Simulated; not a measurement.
# Decaying states in the gap of K2RbLiS2

Aim: relax a made-up compound, K2RbLiS2, and see how good a tunnel barrier it would be. It is built by putting Rb for part of the Li in the KLiS structure of space group P4/nmm, with the volume rescaled by atomic radii. The parent structure comes from the Materials Project.

Program: an electronic-structure code. Level of theory: r2SCAN DFT, plane waves, PAW files, in the first sound run; inputs show where later runs differ. Results are calculated unless marked as measured.

The structure was built from a prototype and need not be the compound's stable phase.

## 1. The structure

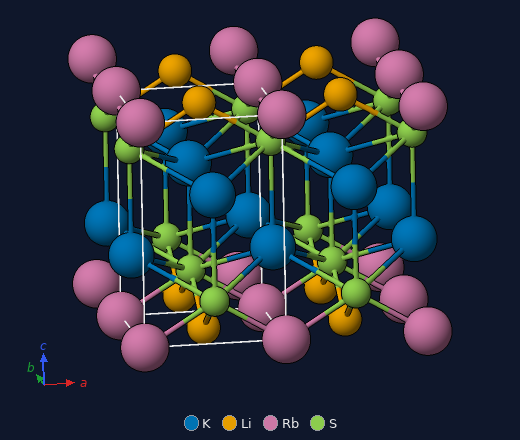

Start, viewed slightly off an axis; potassium blue, lithium orange, rubidium pink, sulfur green. 2×2×1 cells are drawn. Some periodic images of atoms are drawn too.

## 2. Cell and atoms at rest

The substituted atoms don't fit the parent's cell, so cell and atoms relax together. A small smearing keeps the run stable in case the gap closes on the way.

Input file input.yaml:

```yaml
crystal:
  lattice:
    - [4.5873334657, 0.0, 0.0]
    - [0.0, 4.5873334657, 0.0]
    - [0.0, 0.0, 7.3856028349]
  atoms:
    - { symbol: K, position: [0.5, 0.0, 0.66023995] }
    - { symbol: K, position: [0.0, 0.5, 0.33976005] }
    - { symbol: Li, position: [0.5, 0.5, 0.0] }
    - { symbol: Rb, position: [0.0, 0.0, 0.0] }
    - { symbol: S, position: [0.5, 0.0, 0.1872725] }
    - { symbol: S, position: [0.0, 0.5, 0.8127275] }
kpoints:
  mp_grid: { grid: [6, 6, 4] }
scf:
  occupations: { method: gaussian, width: 0.03 }
hamiltonian:
  xc: r2scan
output:
  forces: true
  stress: true
relax:
  f_tol: 0.02
  max_steps: 60
  cell: {}
```

On the command line:

```bash
dft run input.yaml --threads 2 --pin off --max-ram 4096MiB --backend cpu --events-out ev --progress --plain --runs-dir out
```

Numbers of over 12 decimals in the logs are rounded to 6 here.

Output:

```text
Engine: dft, x86_64-unknown-linux-gnu
Pseudopotentials: kind: paw
Pseudopotential: K, paw, valence charge 9, recommended cutoff 500 eV (meta_gga), K.paw
Pseudopotential: Li, paw, valence charge 3, recommended cutoff 500 eV (meta_gga), Li.paw
Pseudopotential: Rb, paw, valence charge 9, recommended cutoff 500 eV (meta_gga), Rb.paw
Pseudopotential: S, paw, valence charge 6, recommended cutoff 500 eV (meta_gga), S.paw
Functional definition: r2SCAN
  parameter k0 = 0.174
  parameter k1 = 0.065
  parameter a1 = 4.9479
  exchange = r2scan_x(k0 = k0, k1 = k1, a1 = a1)
  correlation = r2scan_c
Crystal: 6 atoms, lattice volume = 155.420 Å³
Basis set: ecut = 500 eV, 3943 PW (Γ), exchange–correlation on 144×144×216 points (64 copies of the dense FFT grid, shifted against one another)
Bands: 27, of which v1, the nominal top of the filled ones, is band 21 counted from 1 (20 counted from 0)
Symmetry: 8 space group operations
Space group: P-4m2 (ITA 115), of the structure as read, at distance tolerance 5.4e-5 Å
k-points: 30 of 144 (time reversal used)
Non-local potential: K, projectors of the file, l = 0: 3, l = 1: 2, l = 2: 2
Non-local potential: Li, projectors of the file, l = 0: 3, l = 1: 2, l = 2: 1
Non-local potential: Rb, projectors of the file, l = 0: 3, l = 1: 2, l = 2: 2
Non-local potential: S, projectors of the file, l = 0: 2, l = 1: 2, l = 2: 2
PAW form: soft (Blöchl's): semilocal exchange-correlation on the pseudo side does not see the compensation charge
PAW frozen core: K, regenerated for the run's functional (the file was generated under x = pbe(κ = 0.804, μ = 0.219515), c = pbe(β = 0.066725))
PAW frozen core: Rb, regenerated for the run's functional (the file was generated under x = pbe(κ = 0.804, μ = 0.219515), c = pbe(β = 0.066725))
PAW frozen core: S, regenerated for the run's functional (the file was generated under x = pbe(κ = 0.804, μ = 0.219515), c = pbe(β = 0.066725))
PAW one-centre angular grid: K, 302 points (default); XC on 160 Gauss nodes
PAW one-centre angular grid: Li, 302 points (default); XC on 327 of its mesh's 2665 points in the sphere
PAW one-centre angular grid: Rb, 302 points (default); XC on 160 Gauss nodes
PAW one-centre angular grid: S, 302 points (default); XC on 160 Gauss nodes
Initial density: superposition of atomic densities (neutral atoms: chi_scale 0, normalization atom), corrected by the library's trained network
Initial wavefunctions: pseudopotential atomic-orbital guess
Functional: x = r2scan, c = r2scan; τ floored in thin density (d = 2e-4 eV/Å³)
SCF iter   1: F=—  HF=-8384.917876 eV  |F-HF|=—  |Δ(HF+E_count)|=         —  Δρ=4.06e-3  dr2=1.29e-2  dr2_τ=1.97e-2  ethr=1.77e-3  ⟨swp⟩=7.9  Hψ=4572  notcnv=0  defer=1
preconditioner: auto → Resta (q_TF=auto, 2.194 Å⁻¹)  ε∞=2.7  [insulator: Δε(μ)=2.476 eV  Ē_g=13.505 eV  σ=0.030 eV  W_gap=1.00  n_scr=36 (ndim 8)  ℏωp=17.4 eV  f_vac=0.056  D(μ)=0.00/eV (n_scr^D=0)  ε∞_Penn≈2.7]
SCF iter   2: F=—  HF=-8385.034156 eV  |F-HF|=—  |Δ(HF+E_count)|=   1.16e-1  Δρ=2.25e-3  dr2=4.35e-3  dr2_τ=2.39e-4  ethr=3.06e-5  ⟨swp⟩=3.0  Hψ=1932  notcnv=0  defer=48
SCF iter   3: F=—  HF=-8385.034726 eV  |F-HF|=—  |Δ(HF+E_count)|=   5.71e-4  Δρ=4.85e-4  dr2=3.96e-4  dr2_τ=5.12e-5  ethr=1.03e-5  ⟨swp⟩=2.6  Hψ=1409  notcnv=0  defer=18
automatic band count: iteration 3 solves 26 bands in place of 27: the levels show a gap, and the empty bands left out lie too high to hold charge; the band table lists the bands solved (type scf.n_extra_bands for more)
SCF iter   4: F=—  HF=-8385.034735 eV  |F-HF|=—  |Δ(HF+E_count)|=   8.43e-6  Δρ=1.08e-4  dr2=1.79e-5  dr2_τ=1.78e-6  ethr=9.42e-7  ⟨swp⟩=2.0  Hψ=942  notcnv=0  defer=18
SCF iter   5: F=—  HF=-8385.034851 eV  |F-HF|=—  |Δ(HF+E_count)|=   1.16e-4  Δρ=2.50e-5  dr2=1.36e-6  dr2_τ=1.07e-7  ethr=4.26e-8  ⟨swp⟩=2.0  Hψ=1277  notcnv=0  defer=18
SCF iter   6: F=—  HF=-8385.034851 eV  |F-HF|=—  |Δ(HF+E_count)|=   7.63e-7  Δρ=6.48e-6  dr2=1.08e-7  dr2_τ=8.87e-9  ethr=3.23e-9  ⟨swp⟩=2.0  Hψ=1276  notcnv=0  defer=18
SCF iter   7: F=-8385.034851 eV  HF=-8385.034851 eV  |F-HF|=9.24e-10  |Δ(HF+E_count)|=   6.51e-8  Δρ=1.43e-6  dr2=5.18e-9  dr2_τ=5.17e-10  ethr=2.38e-10  ⟨swp⟩=4.0  Hψ=2719  notcnv=0
SCF 1 converged in 7 iterations: F = -8385.034851 eV  dr2 = 5.18e-9
  greatest PAW one-centre occupation: 0.999 electrons in one spin orbital (limit 2), on the Li atom at site 2 (counted from 0), in its partial waves of l = 0
relax step   1: F+E_penalty+E_count = -8385.03485143 eV  Δ(F+E_penalty+E_count) = +0.000e0 eV  max|allowed force component| = 2.504e0 eV/Å  Δτ_max = 0.0000 Å  P = +7.108 GPa  Ω = 155.420 Å³  (7 SCF iters, dr2 threshold 1.00e-7 eV, accepted)
Crystal: 6 atoms, lattice volume = 163.728 Å³
Basis set: ecut = 500 eV, 4163 PW (Γ), exchange–correlation on 144×144×216 points (64 copies of the dense FFT grid, shifted against one another)
Initial density: handed on by an earlier stage of this run
Initial wavefunctions: those handed on with the density
iter 1 solved again at ethr=2.45e-4 eV; its pass at ethr=3.10e-3 eV (dr2=1.03e-1 eV) is discarded
SCF iter   1: F=—  HF=-8385.821085 eV  |F-HF|=—  |Δ(HF+E_count)|=         —  Δρ=5.15e-3  dr2=1.02e-1  dr2_τ=3.10e-1  ethr=2.45e-4  ⟨swp⟩=1.4  Hψ=4311  notcnv=0
automatic band count: iteration 1 solves 25 bands in place of 27: the levels show a gap, and the empty bands left out lie too high to hold charge; the band table lists the bands solved (type scf.n_extra_bands for more)
preconditioner: auto → Resta (q_TF=auto, 2.175 Å⁻¹)  ε∞=2.7  [insulator: Δε(μ)=2.569 eV  Ē_g=12.851 eV  σ=0.030 eV  W_gap=1.00  n_scr=36 (ndim 8)  ℏωp=16.9 eV  f_vac=0.058  D(μ)=0.00/eV (n_scr^D=0)  ε∞_Penn≈2.7]
SCF iter   2: F=—  HF=-8385.997935 eV  |F-HF|=—  |Δ(HF+E_count)|=   1.77e-1  Δρ=2.66e-3  dr2=1.17e-2  dr2_τ=5.38e-4  ethr=2.44e-4  ⟨swp⟩=3.0  Hψ=1319  notcnv=0
SCF iter   3: F=—  HF=-8385.997482 eV  |F-HF|=—  |Δ(HF+E_count)|=   4.53e-4  Δρ=8.11e-4  dr2=2.19e-3  dr2_τ=7.68e-5  ethr=2.79e-5  ⟨swp⟩=2.1  Hψ=1099  notcnv=0
SCF iter   4: F=—  HF=-8385.997470 eV  |F-HF|=—  |Δ(HF+E_count)|=   1.25e-5  Δρ=2.51e-4  dr2=2.88e-4  dr2_τ=8.87e-6  ethr=5.21e-6  ⟨swp⟩=2.1  Hψ=986  notcnv=0
SCF iter   5: F=—  HF=-8385.997603 eV  |F-HF|=—  |Δ(HF+E_count)|=   1.34e-4  Δρ=6.74e-5  dr2=1.03e-5  dr2_τ=8.15e-7  ethr=6.87e-7  ⟨swp⟩=2.3  Hψ=1210  notcnv=0
SCF iter   6: F=—  HF=-8385.997607 eV  |F-HF|=—  |Δ(HF+E_count)|=   3.84e-6  Δρ=1.70e-5  dr2=7.20e-7  dr2_τ=6.91e-8  ethr=2.46e-8  ⟨swp⟩=2.0  Hψ=1229  notcnv=0
SCF iter   7: F=-8385.997607 eV  HF=-8385.997607 eV  |F-HF|=1.51e-8  |Δ(HF+E_count)|=   1.18e-7  Δρ=4.63e-6  dr2=8.45e-8  dr2_τ=5.33e-9  ethr=1.43e-9  ⟨swp⟩=4.5  Hψ=2530  notcnv=0
SCF 2 converged in 7 iterations: F = -8385.997607 eV  dr2 = 8.45e-8
relax step   2: F+E_penalty+E_count = -8385.99760735 eV  Δ(F+E_penalty+E_count) = -9.628e-1 eV  max|allowed force component| = 1.079e0 eV/Å  Δτ_max = 0.1959 Å  P = +2.981 GPa  Ω = 163.728 Å³  energy of the carried Pulay correction = -9.148e-4 eV  (7 SCF iters, dr2 threshold 6.00e-7 eV, accepted)
Crystal: 6 atoms, lattice volume = 170.670 Å³
Basis set: ecut = 500 eV, 4323 PW (Γ), exchange–correlation on 144×144×216 points (64 copies of the dense FFT grid, shifted against one another)
iter 1 solved again at ethr=4.99e-4 eV; its pass at ethr=3.10e-3 eV (dr2=2.09e-1 eV) is discarded
SCF iter   1: F=—  HF=-8386.025878 eV  |F-HF|=—  |Δ(HF+E_count)|=         —  Δρ=5.83e-3  dr2=2.10e-1  dr2_τ=1.30e0  ethr=4.99e-4  ⟨swp⟩=1.0  Hψ=4370  notcnv=0
automatic band count: iteration 1 solves 25 bands in place of 27: the levels show a gap, and the empty bands left out lie too high to hold charge; the band table lists the bands solved (type scf.n_extra_bands for more)
preconditioner: auto → Resta (q_TF=auto, 2.160 Å⁻¹)  ε∞=2.7  [insulator: Δε(μ)=2.637 eV  Ē_g=12.700 eV  σ=0.030 eV  W_gap=1.00  n_scr=36 (ndim 8)  ℏωp=16.6 eV  f_vac=0.036  D(μ)=0.00/eV (n_scr^D=0)  ε∞_Penn≈2.7]
SCF iter   2: F=—  HF=-8386.319107 eV  |F-HF|=—  |Δ(HF+E_count)|=   2.93e-1  Δρ=2.59e-3  dr2=1.44e-2  dr2_τ=1.63e-3  ethr=4.99e-4  ⟨swp⟩=3.0  Hψ=1590  notcnv=0
SCF iter   3: F=—  HF=-8386.317801 eV  |F-HF|=—  |Δ(HF+E_count)|=   1.31e-3  Δρ=9.44e-4  dr2=2.51e-3  dr2_τ=7.89e-5  ethr=3.42e-5  ⟨swp⟩=2.5  Hψ=1031  notcnv=0
SCF iter   4: F=—  HF=-8386.317582 eV  |F-HF|=—  |Δ(HF+E_count)|=   2.19e-4  Δρ=1.77e-4  dr2=8.93e-5  dr2_τ=3.38e-6  ethr=5.98e-6  ⟨swp⟩=2.1  Hψ=1055  notcnv=0
SCF iter   5: F=—  HF=-8386.317715 eV  |F-HF|=—  |Δ(HF+E_count)|=   1.33e-4  Δρ=4.49e-5  dr2=4.18e-6  dr2_τ=3.79e-7  ethr=2.13e-7  ⟨swp⟩=2.2  Hψ=1260  notcnv=0
SCF iter   6: F=-8386.317716 eV  HF=-8386.317716 eV  |F-HF|=2.06e-7  |Δ(HF+E_count)|=   1.19e-6  Δρ=1.23e-5  dr2=5.62e-7  dr2_τ=3.37e-8  ethr=1.43e-9  ⟨swp⟩=5.0  Hψ=2955  notcnv=0
SCF 3 converged in 6 iterations: F = -8386.317716 eV  dr2 = 5.62e-7
relax step   3: F+E_penalty+E_count = -8386.31771619 eV  Δ(F+E_penalty+E_count) = -3.201e-1 eV  max|allowed force component| = 1.075e-1 eV/Å  Δτ_max = 0.1690 Å  P = +0.775 GPa  Ω = 170.670 Å³  energy of the carried Pulay correction = -1.643e-3 eV  (6 SCF iters, dr2 threshold 6.00e-7 eV, accepted)
[...]
relax step   4: F+E_penalty+E_count = -8386.33274923 eV  Δ(F+E_penalty+E_count) = -1.503e-2 eV  max|allowed force component| = 1.762e-1 eV/Å  Δτ_max = 0.0722 Å  P = -0.009 GPa  Ω = 177.638 Å³  energy of the carried Pulay correction = -2.344e-3 eV  (6 SCF iters, dr2 threshold 6.00e-7 eV, accepted)
[...]
relax step   5: F+E_penalty+E_count = -8386.33975633 eV  Δ(F+E_penalty+E_count) = -7.007e-3 eV  max|allowed force component| = 1.881e-2 eV/Å  Δτ_max = 0.0376 Å  P = +0.022 GPa  Ω = 176.239 Å³  energy of the carried Pulay correction = -2.206e-3 eV  (5 SCF iters, dr2 threshold 6.00e-7 eV, accepted)
[...]
relax step   6: F+E_penalty+E_count = -8386.33994503 eV  Δ(F+E_penalty+E_count) = -1.887e-4 eV  max|allowed force component| = 5.452e-4 eV/Å  Δτ_max = 0.0061 Å  P = -0.001 GPa  Ω = 176.347 Å³  energy of the carried Pulay correction = -2.217e-3 eV  (5 SCF iters, dr2 threshold 1.81e-8 eV, accepted)
Basis set: ecut = 500 eV, 4517 PW (Γ), exchange–correlation on 144×144×240 points (64 copies of the dense FFT grid, shifted against one another)
Initial wavefunctions: pseudopotential atomic-orbital guess (no wavefunctions were taken with the density)
iter 1 solved again at ethr=4.12e-8 eV; its pass at ethr=3.10e-3 eV (dr2=1.73e-5 eV) is discarded
SCF iter   1: F=—  HF=-8386.342097 eV  |F-HF|=—  |Δ(HF+E_count)|=         —  Δρ=1.73e-4  dr2=4.58e-6  dr2_τ=2.16e-5  ethr=4.12e-8  ⟨swp⟩=4.0  Hψ=7032  notcnv=0
preconditioner: auto → Resta (q_TF=auto, 2.148 Å⁻¹)  ε∞=2.5  [insulator: Δε(μ)=2.659 eV  Ē_g=13.117 eV  σ=0.030 eV  W_gap=1.00  n_scr=36 (ndim 8)  ℏωp=16.3 eV  f_vac=0.033  D(μ)=0.00/eV (n_scr^D=0)  ε∞_Penn≈2.5]
SCF iter   2: F=—  HF=-8386.342190 eV  |F-HF|=—  |Δ(HF+E_count)|=   9.24e-5  Δρ=8.94e-5  dr2=1.09e-6  dr2_τ=3.84e-6  ethr=1.09e-8  ⟨swp⟩=2.0  Hψ=1440  notcnv=0
SCF iter   3: F=—  HF=-8386.342232 eV  |F-HF|=—  |Δ(HF+E_count)|=   4.23e-5  Δρ=9.26e-6  dr2=5.53e-8  dr2_τ=3.40e-8  ethr=2.60e-9  ⟨swp⟩=2.0  Hψ=1440  notcnv=0
SCF iter   4: F=—  HF=-8386.342232 eV  |F-HF|=—  |Δ(HF+E_count)|=   1.39e-7  Δρ=1.61e-6  dr2=8.49e-9  dr2_τ=4.63e-10  ethr=1.32e-10  ⟨swp⟩=2.0  Hψ=1440  notcnv=0
SCF iter   5: F=—  HF=-8386.342232 eV  |F-HF|=—  |Δ(HF+E_count)|=  9.28e-11  Δρ=3.99e-7  dr2=4.85e-10  dr2_τ=3.74e-11  ethr=2.02e-11  ⟨swp⟩=2.0  Hψ=1403  notcnv=0
SCF iter   6: F=-8386.342232 eV  HF=-8386.342232 eV  |F-HF|=0.00e0  |Δ(HF+E_count)|=  4.00e-11  Δρ=8.90e-8  dr2=2.23e-11  dr2_τ=3.66e-12  ethr=1.00e-12  ⟨swp⟩=5.0  Hψ=2983  notcnv=0
SCF 7 converged in 6 iterations: F = -8386.342232 eV  dr2 = 2.23e-11
relax step   7: F+E_penalty+E_count = -8386.34223203 eV  Δ(F+E_penalty+E_count) = -2.287e-3 eV  max|allowed force component| = 5.483e-4 eV/Å  Δτ_max = 0.0000 Å  P = +0.002 GPa  Ω = 176.347 Å³  stress off target by 2.45e-2 GPa  SCF on the basis re-selected at this cell (its energy is not comparable with the rows above)  (6 SCF iters)
basis re-selected at this cell: Δ(F+E_penalty+E_count) = -2.287e-3 eV, ΔP = +0.002 GPa vs the last step (what re-selecting the basis moved, of the pressure what is left beyond the Pulay correction that the steps carried, after the strain that the cell walked since its last selection, with what the two solves' SCF thresholds leave and, on support functions, any second-order correction that the steps lacked; it is no measure of the basis error at this ecutwfc). The dense FFT grid was sized anew with the basis: this SCF ran on 36×36×60 points, the steps before it on 36×36×54, so part of this shift can come from that change (see relax.cell in the input reference). [rest of the remark cut]
SCF converged after 6 iterations
Free energy (F): -8386.342232 eV
Harris-Foulkes:  -8386.342232 eV  (|F-HF|=0.00e0)
Internal energy: -8386.342232 eV  (E = F + TS)
E sigma→0 (E₀):  -8386.342232 eV
Fermi energy:    4.181615 eV
--- Per-component energies (eV) ---
  E_band       = -419.013776
  E_kinetic    = 937.507046
  E_local      = -2092.302136  (includes V_loc(G=0)·N_el)
  E_nonlocal   = 220.548528
  E_hartree    = 659.269881
  E_xc         = -588.341428
  E_vxc        = -730.155459  (∫ρ·V_xc dr)
  E_paw        = -5451.261024  (= ΣΔE_a)
  E_vpaw       = -113.741734  (= ΣTr[D̂ρ^β])
  E_aug_tail   = -0.000105  (compensation charges beyond the density's cutoff)
  E_vtau       = 40.590321  (kinetic-family band-sum trace: ∫τ·v_τ [+ j·A + Jᵃ·Aᵃ] dr)
  E_ewald      = -2071.004163
  E_core_change = -0.758831  (= ΣΔE_core)
  E_smearing   = -0.000000  (= −TS)
  E_closure    = 0.000000  (closes the sum)
  Σ components = -8386.342232   (vs F -8386.342232, Δ=0.00e0)
--- Forces (eV/Å), atoms counted from 1 ---
  atom   1  K      0.00000000     0.00000000    -0.00005354
  atom   2  K      0.00000000     0.00000000     0.00005354
  atom   3  Li    -0.00000000     0.00000000     0.00000000
  atom   4  Rb     0.00000000     0.00000000    -0.00000000
  atom   5  S     -0.00000000     0.00000000    -0.00054832
  atom   6  S     -0.00000000     0.00000000     0.00054832
  max |Σ_I F_I| component: 7.76e-17 eV/Å
--- Stress (GPa, compression-positive) ---
       -0.009943       0.000000      -0.000000
        0.000000      -0.009943       0.000000
       -0.000000       0.000000       0.024481
  P = ⅓ Tr σ = 0.0015 GPa (0.015 kbar)
--- Relaxed structure (6 steps of the walk, 6 accepted, 1 SCFs on fresh bases) ---
  F+E_penalty+E_count = -8386.34223203 eV   max|allowed force component| = 5.483e-4 eV/Å   (the final SCF, on the basis selected at the relaxed cell)
  cell:  # Å, volume = 176.3475 Å³
    - [4.753562, 0.0, 0]
    - [0.0, 4.753562, 0.0]
    - [0, 0.0, 7.804246]
  atoms:
    - { symbol: K, position: [0.5, 0.0, 0.637681] }
    - { symbol: K, position: [0, 0.5, 0.362319] }
    - { symbol: Li, position: [0.5, 0.5, 0] }
    - { symbol: Rb, position: [0, 0.0, 0] }
    - { symbol: S, position: [0.5, 0.0, 0.237576] }
    - { symbol: S, position: [0, 0.5, 0.762424] }
```

The job ended after 22 s (2 threads of AMD EPYC 9R45, shared host; peak memory 0.82 GiB; 43 s of CPU time).

Step by step:

| step | energy less that of the first step (eV) | largest force component (eV/Å) | pressure (GPa) | volume (Å³) |
| --- | --- | --- | --- | --- |
| 1 | 0.0000 | 2.5038 | 7.11 | 155.42 |
| 2 | -0.9628 | 1.0786 | 2.98 | 163.73 |
| 3 | -1.2829 | 0.1075 | 0.77 | 170.67 |
| 4 | -1.2979 | 0.1762 | -0.01 | 177.64 |
| 5 | -1.3049 | 0.0188 | 0.02 | 176.24 |
| 6 | -1.3051 | 0.0005 | 0.00 | 176.35 |
| 7* | -1.3074 | 0.0005 | 0.00 | 176.35 |

Relaxation steps marked * repeat the geometry before them on a plane-wave basis chosen anew for their cell, so energy and pressure can jump there.

The run keeps the 8 symmetry operations that it works with, so distortions that break them were not tested.

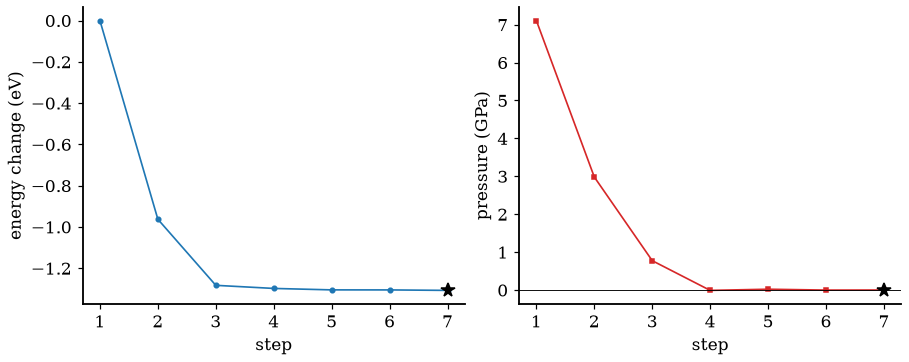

Energy and pressure along the relaxation. Stars mark steps on a basis chosen anew.

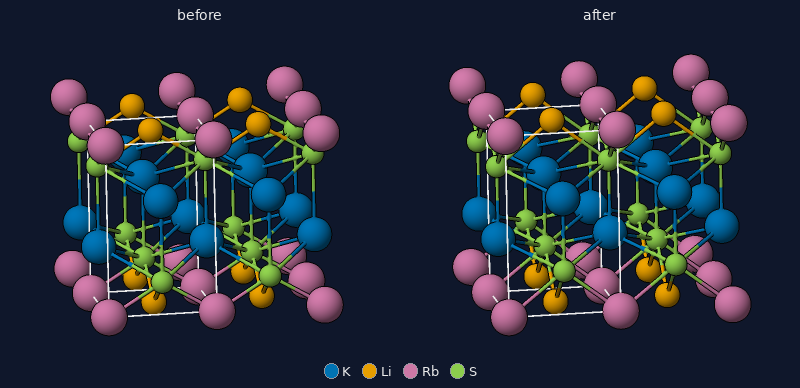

Before and after, at one scale.

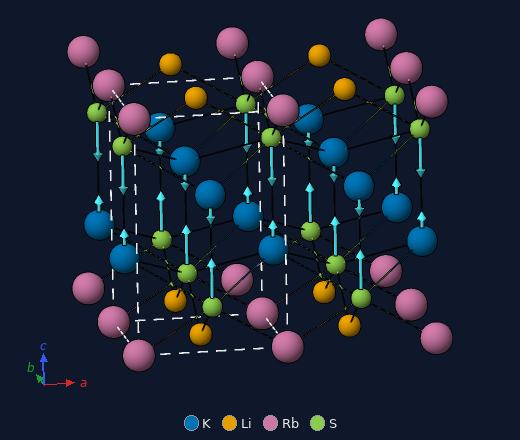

Displacements in the relaxation, exaggerated, measured against the changing cell; the longest in the cell stands for 0.39 Å. 2×2×1 cells are drawn. Some periodic images of atoms are drawn too.

| conventional cell, symmetrised | before | after | change |
| --- | --- | --- | --- |
| a (Å) | 4.587 | 4.754 | +3.6 % |
| b (Å) | 4.587 | 4.754 | +3.6 % |
| c (Å) | 7.386 | 7.804 | +5.7 % |
| volume (Å³/atom) | 25.90 | 29.39 | +13.5 % |

The atoms that moved most (Å, as changes of fractional coordinates times the final cell):

| atom | dx | dy | dz | length |
| --- | --- | --- | --- | --- |
| S6 | 0.000 | 0.000 | -0.393 | 0.393 |
| S5 | 0.000 | 0.000 | 0.393 | 0.393 |
| K1 | 0.000 | 0.000 | -0.176 | 0.176 |
| K2 | 0.000 | 0.000 | 0.176 | 0.176 |

The relaxed structure:

```xyz
6
Lattice="4.7536 0.0000 0.0000 0.0000 4.7536 0.0000 0.0000 0.0000 7.8042" Properties=species:S:1:pos:R:3 pbc="T T T"
K     2.3768    0.0000    4.9766
K     0.0000    2.3768    2.8276
Li    2.3768    2.3768    0.0000
Rb    0.0000    0.0000    0.0000
S     2.3768    0.0000    1.8541
S     0.0000    2.3768    5.9501
```

This step gave:

```yaml
free_energy: -8386.3422 eV
fermi_energy: 4.182 eV
pressure: 0.001532 GPa
```

The largest force component on a free atom ends at 5.5e-4 eV/Å.

[end of part 1 of 4]

[Logs are printed without paths, hosts, clocks, repeated set-up lines and the standing remarks that a program may print on its own settings, such as how far it seeks lower states.]

[Hosts, paths, dates, database ids (printed as entryN), source tags and the programs' standing remarks are cut or masked in the printed files.]
